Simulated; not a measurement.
# Scatterers in a linear Al chain, part 2 of 5

Which defect blocks the current most, and in which spin?

DFT LDA, plane waves, PAW; relaxation of a chain's period (the session's first sound run).

So far. Step 2 (Relaxing the period): The cell's length comes to 2.390 Å with no moment.

**3. The wire at its relaxed period**

This step: DFT LDA, plane waves, PAW; channels and complex bands of a perfect chain.

At the relaxed period the Bloch states of the perfect chain are found at each energy: those that move forward count the open channels, and those that decay describe how a disturbance dies away inside the wire itself. An energy step of 0.035 eV is under the 0.039 eV that the program asks for its thermal average at 300 K.

input.yaml

```yaml
crystal:
  lattice:
    - [7.5, 0.0, 0.0]
    - [0.0, 7.5, 0.0]
    - [0.0, 0.0, 2.3895479573]
  atoms:
    - { symbol: Al, position: [0.5, 0.5, 0.0] }
kpoints:
  mp_grid: { grid: [1, 1, 34] }
scf:
  occupations: { method: fermi_dirac, width: 0.05 }
hamiltonian:
  xc: lda
output:
  transmission:
    e_range: [-2, 2]
    de: 0.035
    kmesh: [1, 1]
    reduced_basis: true
    leads: [[0, 0]]
```

Started as:

```bash
$ dft run input.yaml --threads 4 --pin off --max-ram 8192MiB --backend cpu --events-out ev --progress --plain --runs-dir out
```

Numbers of over 12 decimals in the logs are rounded to 6 here.

What it wrote:

```text
[...]
Crystal: 1 atoms, lattice volume = 134.412 Å³
Basis set: ecut = 420 eV, 2615 PW (Γ)
Bands: 6, of which v1, the nominal top of the filled ones, is band 2 counted from 1 (1 counted from 0)
Symmetry: 16 space group operations
[...]
k-points: 18 of 34
[...]
SCF iter   1: F=—  HF=-510.699042 eV  |F-HF|=—  |Δ(HF+E_count)|=         —  Δρ=1.67e-3  dr2=4.85e-3  ethr=1.77e-3  ⟨swp⟩=7.2  Hψ=1228  notcnv=0
[...]
SCF iter   6: F=-510.699922 eV  HF=-510.699922 eV  |F-HF|=2.96e-10  |Δ(HF+E_count)|=   3.42e-9  Δρ=5.68e-7  dr2=4.70e-10  ethr=9.52e-10  ⟨swp⟩=2.8  Hψ=427  notcnv=0
SCF 1 converged in 6 iterations: F = -510.699922 eV  dr2 = 4.70e-10
[...]
transmission: 3 of 18 steps passed
transmission: 6 of 18 steps passed
[...]
transmission: 18 of 18 steps passed
SCF converged after 6 iterations
Free energy (F): -510.699922 eV
[...]
Internal energy: -510.688981 eV  (E = F + TS)
E sigma→0 (E₀):  -510.694451 eV
Entropy (-TS):   -0.010941 eV (-10.941 meV/atom)
Fermi energy:    -2.659730 eV
[...]
--- Band table (eV; the first three rows and the last of 18) ---
[...]
--- Transmission ---
  basis      : 497 plane waves across, 3 finite elements along
  points     : 1, standing for a mesh of 1 x 1
  filling    : by the input's occupations and mesh, since the crystals that have channels conduct as metals do. If one of these is a semiconductor, that mesh has misplaced its level
  energies   : 115 from -2.000000 to 1.990000 eV about the Fermi level, 0.035000 eV apart; the leads are filled to 0.000000 eV, and channels, transmission and decay are at -0.005000 eV
  crystal 0  : Al1, at the sites [0, 0], period 2.3895 Å: whole cells are its period
    offset         : up to 0.0000 Å between an atom of the period and one for which it stands
    filled         : 2.0 meV over the level at which it is neutral
    channels       : 2.000000e0 a spin
    conductance    : 2.7549e14 S/m² at 300 K; may be off by some 0.0 % by where its bands' edges are placed, 0.0 % from the distance to neutral
```

Wall time 3.9 s (4 threads of AMD EPYC 9B14 (Zen 4), shared host); peak memory 0.44 GiB.

Numbers from this step:

```
channels at the energy nearest the Fermi level, one spin : 2
conductance of the lead as this run defines it           : 2.000 G₀
band gap                                                 : 0 eV
```

Table of open channels of the lead, one spin by energy, zero at the Fermi level:

```tsv
energy (eV)	open channels of the lead, one spin
-2.0000	1
-1.7550	1
-1.5100	1
-1.2650	1
-0.9850	0
-0.7400	0
-0.4950	0
-0.2500	2
-0.0050	2
0.2400	2
0.4850	2
0.7650	2
1.0100	3
1.2550	3
1.5000	3
1.7450	3
```

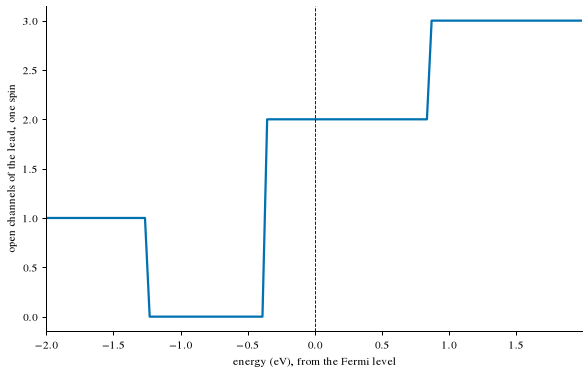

Open channels of the lead, one spin, plotted against energy.

The slowest values at each energy, most degenerate partners merged, listed up to 1.5 1/Å. Table of Im kz of the slowest decaying states by energy, zero at the Fermi level:

```tsv
energy (eV)	decay 1 (Å⁻¹)	decay 2 (Å⁻¹)	decay 3 (Å⁻¹)	decay 4 (Å⁻¹)
-2.000	0.675	1.13	1.26	1.37
-1.510	0.564	1.07	1.21	1.32
-0.985	0.0775	0.412	1.00	1.15
-0.495	0.113	0.176	0.939	1.09
-0.005	0.115	0.868	1.03	1.16
0.485	0.0890	0.790	0.964	1.11
1.010	0.697	0.890	1.04	1.18
1.500	0.596	0.814	0.980	1.12
```

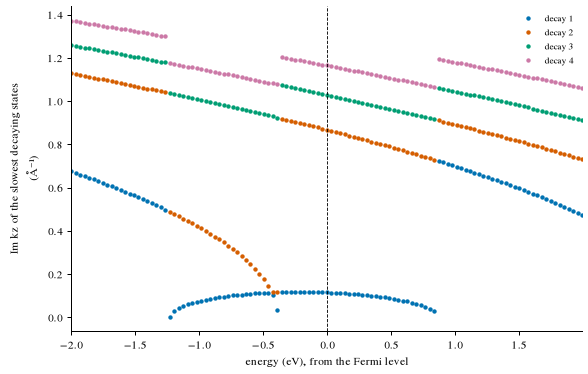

Im kz of the slowest decaying states, plotted against energy.

By hand: the program gives 2.7549 × 10^14 S/m² over the cell's cross-section of 56.25 Å² = 5.625 × 10^-19 m², so one cell conducts 1.550 × 10^-4 S. Divided by G0 = 2e²/h = 7.748 × 10^-5 S this is 2.00 G0, a resistance of 6.45 kΩ.

At the computed energy nearest the Fermi level there are 2 channels a spin, and the thermal average gives 2.00 G₀.

**4. Relaxation of the scattering region, 15 atoms, spin none, defect H placed at the side, bridge site**

This step: DFT LDA, plane waves, PAW; relaxation of a junction in a chain, ends held.

System of this step: linear Al chain, H placed at the side, bridge site. The cell holds 15 atoms: 14 Al and 1 H. Cell: a = 7.500 Å, b = 7.500 Å, c = 33.454 Å, α = 90.0°, β = 90.0°, γ = 90.0°. Regions: held atoms, 7 atoms (7 Al); free atoms, 8 atoms (7 Al and 1 H). Vacuum lies along a and b. The structure's axis is c.

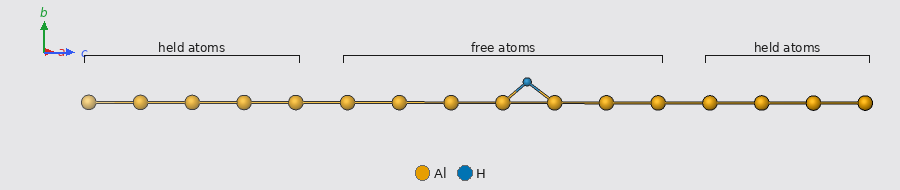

The cell of this step (aluminium orange, hydrogen blue). Some periodic images of atoms are drawn too.

8 atoms at the defect are free to relax, while 7 stay where the perfect chain has them, so that the ends still repeat as a lead.

input.yaml

```yaml
crystal:
  lattice:
    - [7.5, 0.0, 0.0]
    - [0.0, 7.5, 0.0]
    - [0.0, 0.0, 33.453671402]
  atoms:
    - { symbol: Al, position: [0.5, 0.5, 0.0] }
    - { symbol: Al, position: [0.5, 0.5, 0.071428571] }
    - { symbol: Al, position: [0.5, 0.5, 0.142857143] }
    - { symbol: Al, position: [0.5, 0.5, 0.214285714] }
    - { symbol: Al, position: [0.5, 0.5, 0.285714286] }
    - { symbol: Al, position: [0.5, 0.5, 0.357142857] }
    - { symbol: Al, position: [0.5, 0.5, 0.428571429] }
    - { symbol: Al, position: [0.5, 0.5, 0.5] }
    - { symbol: Al, position: [0.5, 0.5, 0.571428571] }
    - { symbol: Al, position: [0.5, 0.5, 0.642857143] }
    - { symbol: Al, position: [0.5, 0.5, 0.714285714] }
    - { symbol: Al, position: [0.5, 0.5, 0.785714286] }
    - { symbol: Al, position: [0.5, 0.5, 0.857142857] }
    - { symbol: Al, position: [0.5, 0.5, 0.928571429] }
    - { symbol: H, position: [0.5, 0.627020927, 0.533637564] }
kpoints:
  mp_grid: { grid: [1, 1, 2] }
scf:
  occupations: { method: fermi_dirac, width: 0.05 }
hamiltonian:
  xc: lda
relax:
  constraints: [{ sites: [0, 1, 2, 3, 11, 12, 13] }]
  f_tol: 0.03
  max_steps: 40
```

What it wrote:

```text
[...]
Crystal: 15 atoms, lattice volume = 1881.769 Å³
Basis set: ecut = 420 eV, 36823 PW (Γ)
Bands: 37, of which v1, the nominal top of the filled ones, is band 22 counted from 1 (21 counted from 0)
Symmetry: 2 space group operations
[...]
k-points: 2
[...]
SCF iter   1: F=—  HF=-7164.920254 eV  |F-HF|=—  |Δ(HF+E_count)|=         —  Δρ=2.71e-3  dr2=7.67e-1  ethr=1.77e-3  ⟨swp⟩=25.0  Hψ=537  notcnv=0
[...]
SCF iter   6: F=-7164.866739 eV  HF=-7164.866750 eV  |F-HF|=1.11e-5  |Δ(HF+E_count)|=   9.22e-6  Δρ=1.47e-5  dr2=1.61e-5  ethr=5.23e-8  ⟨swp⟩=4.0  Hψ=285  notcnv=0
SCF 1 converged in 6 iterations: F = -7164.866739 eV  dr2 = 1.61e-5
[...]
relax step   1: F+E_penalty+E_count = -7164.86673897 eV  Δ(F+E_penalty+E_count) = +0.000e0 eV  max|allowed force component| = 3.561e0 eV/Å  Δτ_max = 0.0000 Å  (6 SCF iters, dr2 threshold 2.25e-5 eV, accepted)
[...]
SCF iter   5: F=-7165.520789 eV  HF=-7165.520802 eV  |F-HF|=1.29e-5  |Δ(HF+E_count)|=   1.75e-6  Δρ=1.72e-5  dr2=2.04e-5  ethr=2.33e-7  ⟨swp⟩=3.0  Hψ=261  notcnv=0
SCF 2 converged in 5 iterations: F = -7165.520789 eV  dr2 = 2.04e-5
[...]
relax step   2: F+E_penalty+E_count = -7165.52078911 eV  Δ(F+E_penalty+E_count) = -6.541e-1 eV  max|allowed force component| = 1.736e0 eV/Å  Δτ_max = 0.1694 Å  (5 SCF iters, dr2 threshold 1.00e-4 eV, accepted)
[...]
SCF iter   5: F=-7165.770668 eV  HF=-7165.770681 eV  |F-HF|=1.33e-5  |Δ(HF+E_count)|=   6.90e-6  Δρ=1.28e-5  dr2=1.83e-5  ethr=2.33e-7  ⟨swp⟩=3.0  Hψ=265  notcnv=0
SCF 3 converged in 5 iterations: F = -7165.770668 eV  dr2 = 1.83e-5
[...]
relax step   3: F+E_penalty+E_count = -7165.77066815 eV  Δ(F+E_penalty+E_count) = -2.499e-1 eV  max|allowed force component| = 7.388e-1 eV/Å  Δτ_max = 0.1913 Å  (5 SCF iters, dr2 threshold 1.00e-4 eV, accepted)
[...]
relax step   4: F+E_penalty+E_count = -7165.89406012 eV  Δ(F+E_penalty+E_count) = -1.234e-1 eV  max|allowed force component| = 3.143e-1 eV/Å  Δτ_max = 0.2000 Å  (5 SCF iters, dr2 threshold 9.88e-5 eV, accepted)
[...]
relax step   5: F+E_penalty+E_count = -7166.02731170 eV  Δ(F+E_penalty+E_count) = -1.333e-1 eV  max|allowed force component| = 2.200e-1 eV/Å  Δτ_max = 0.1947 Å  (6 SCF iters, dr2 threshold 1.79e-5 eV, accepted)
[...]
relax step   6: F+E_penalty+E_count = -7166.07655665 eV  Δ(F+E_penalty+E_count) = -4.924e-2 eV  max|allowed force component| = 8.737e-2 eV/Å  Δτ_max = 0.1950 Å  (6 SCF iters, dr2 threshold 8.76e-6 eV, accepted)
[...]
relax step   7: F+E_penalty+E_count = -7166.08690292 eV  Δ(F+E_penalty+E_count) = -1.035e-2 eV  max|allowed force component| = 5.760e-2 eV/Å  Δτ_max = 0.1744 Å  (7 SCF iters, dr2 threshold 1.20e-6 eV, accepted)
SCF iter   1: F=—  HF=-7166.090881 eV  |F-HF|=—  |Δ(HF+E_count)|=         —  Δρ=5.57e-4  dr2=2.62e-2  ethr=5.81e-4  ⟨swp⟩=3.5  Hψ=190  notcnv=0  defer=2
[...]
SCF iter   7: F=-7166.088532 eV  HF=-7166.088532 eV  |F-HF|=3.07e-8  |Δ(HF+E_count)|=   2.04e-9  Δρ=8.23e-7  dr2=4.71e-8  ethr=2.33e-10  ⟨swp⟩=5.0  Hψ=240  notcnv=0
SCF 8 converged in 7 iterations: F = -7166.088532 eV  dr2 = 4.71e-8
relax step   8: F+E_penalty+E_count = -7166.08853194 eV  Δ(F+E_penalty+E_count) = -1.629e-3 eV  max|allowed force component| = 9.645e-3 eV/Å  Δτ_max = 0.0561 Å  (7 SCF iters, accepted)
SCF converged after 7 iterations
Free energy (F): -7166.088532 eV
[...]
Internal energy: -7165.933307 eV  (E = F + TS)
E sigma→0 (E₀):  -7166.010919 eV
Entropy (-TS):   -0.155225 eV (-10.348 meV/atom)
Fermi energy:    -2.613802 eV
[...]
--- Forces (eV/Å), atoms counted from 1 ---
  atom   1  Al     0.00000000    -0.00057428    -0.00447803
  atom   2  Al     0.00000000    -0.08467816     0.02238022
  atom   3  Al     0.00000000     0.14782859    -0.15021095
  atom   4  Al     0.00000000    -0.09602235     0.59340607
  atom   5  Al     0.00000000     0.00366427    -0.00837056
  atom   6  Al     0.00000000    -0.00201181     0.00710580
  atom   7  Al     0.00000000    -0.00050908    -0.00964506
  atom   8  Al     0.00000000    -0.00026625     0.00590250
  atom   9  Al     0.00000000    -0.00482641    -0.00707682
  atom  10  Al     0.00000000    -0.00393564    -0.00075117
  atom  11  Al     0.00000000     0.00530733     0.00939924
  atom  12  Al     0.00000000     0.13021629    -0.73684027
  atom  13  Al     0.00000000    -0.19231467     0.25192412
  atom  14  Al     0.00000000     0.10185158     0.02542101
  atom  15  H      0.00000000    -0.00376386     0.00184407
  max |Σ_I F_I| component: 3.44e-5 eV/Å
--- Relaxed structure (8 steps of the walk, 8 accepted, 0 SCFs on fresh bases) ---
  F+E_penalty+E_count = -7166.08853194 eV   max|allowed force component| = 9.645e-3 eV/Å
  atoms:
    - { symbol: Al, position: [0.5, 0.5, 0.0] }
    - { symbol: Al, position: [0.5, 0.5, 0.071428571] }
    - { symbol: Al, position: [0.5, 0.5, 0.142857143] }
    - { symbol: Al, position: [0.5, 0.5, 0.214285714] }
    - { symbol: Al, position: [0.5, 0.570055, 0.287646] }
    - { symbol: Al, position: [0.5, 0.445863, 0.357569] }
    - { symbol: Al, position: [0.5, 0.559245, 0.428998] }
    - { symbol: Al, position: [0.5, 0.442068, 0.500652] }
    - { symbol: Al, position: [0.5, 0.432524, 0.572980] }
    - { symbol: Al, position: [0.5, 0.529375, 0.646264] }
    - { symbol: Al, position: [0.5, 0.390528, 0.714835] }
    - { symbol: Al, position: [0.5, 0.5, 0.785714286] }
    - { symbol: Al, position: [0.5, 0.5, 0.857142857] }
    - { symbol: Al, position: [0.5, 0.5, 0.928571] }
    - { symbol: H, position: [0.5, 0.617822, 0.537784] }
```

Run time: 13 s. Hardware: 4 threads; peak memory 1.3 GiB.

Relaxation path:

```tsv
step	energy less that of the first step (eV)	largest force component (eV/Å)
1	0.0000	3.5614
2	-0.6541	1.7365
3	-0.9039	0.7388
4	-1.0273	0.3143
5	-1.1606	0.2200
6	-1.2098	0.0874
7	-1.2202	0.0576
8	-1.2218	0.0096
```

The run keeps the 2 symmetry operations that it works with, so distortions that break them were not tested.

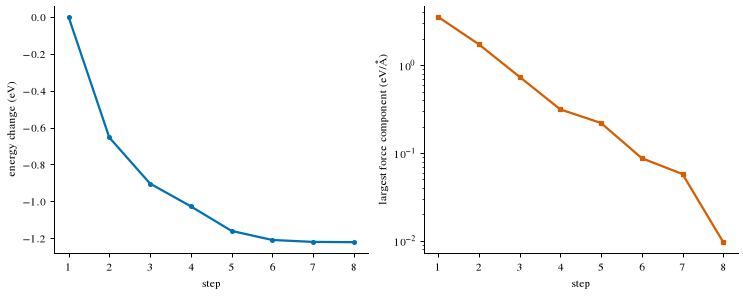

Energy and largest force along the relaxation.

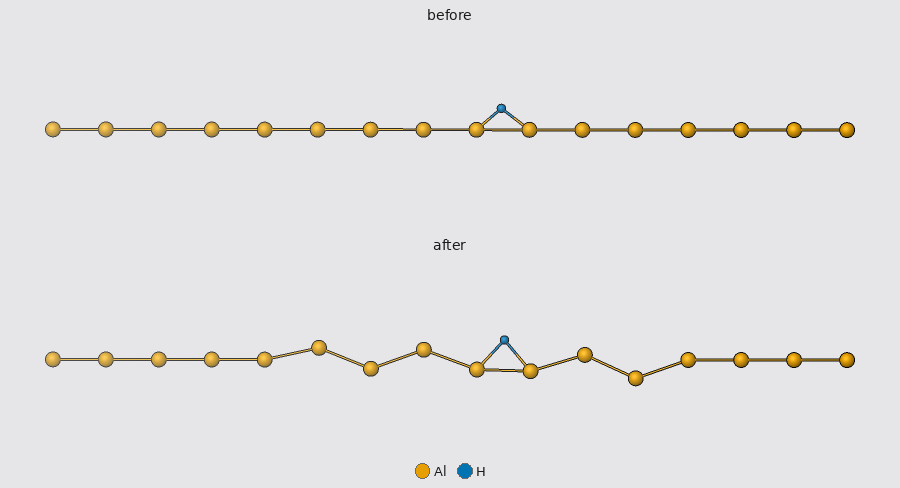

Before and after, at one scale.

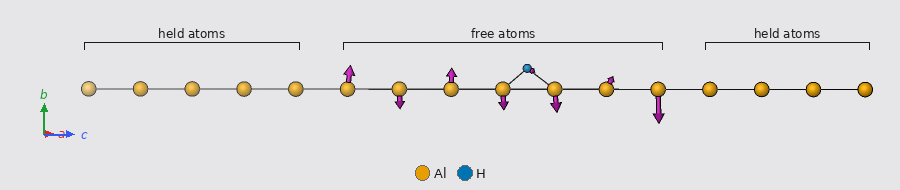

Displacements in the relaxation, exaggerated; the longest in the cell stands for 0.82 Å. Some periodic images of atoms are drawn too.

The atoms that moved most (Å):

```tsv
atom	dx	dy	dz	length
Al11	0.000	-0.821	0.018	0.821
Al5	0.000	0.525	0.065	0.529
Al9	0.000	-0.506	0.052	0.509
Al7	0.000	0.444	0.014	0.445
Al8	0.000	-0.434	0.022	0.435
Al6	0.000	-0.406	0.014	0.406
Al10	0.000	0.220	0.114	0.248
H15	0.000	-0.069	0.139	0.155
```

Numbers from this step:

* energy at zero smearing: -7166.0109 eV

The largest force component on a free atom ends at 0.010 eV/Å, under the limit of 0.03. H ends nearest to Al at 1.81 Å and Al at 1.82 Å. 3 atoms of the wire itself, hydrogen apart, moved by over 0.45 Å, up to 0.82 Å.

(Continued in part 3 of 5.)

[Logs are printed without paths, hosts, clocks, repeated set-up lines and the standing remarks that a program may print on its own settings, such as how far it seeks lower states.]

[Hosts, paths, dates, database ids (printed as entryN), source tags and the programs' standing remarks are cut or masked in the printed files.]
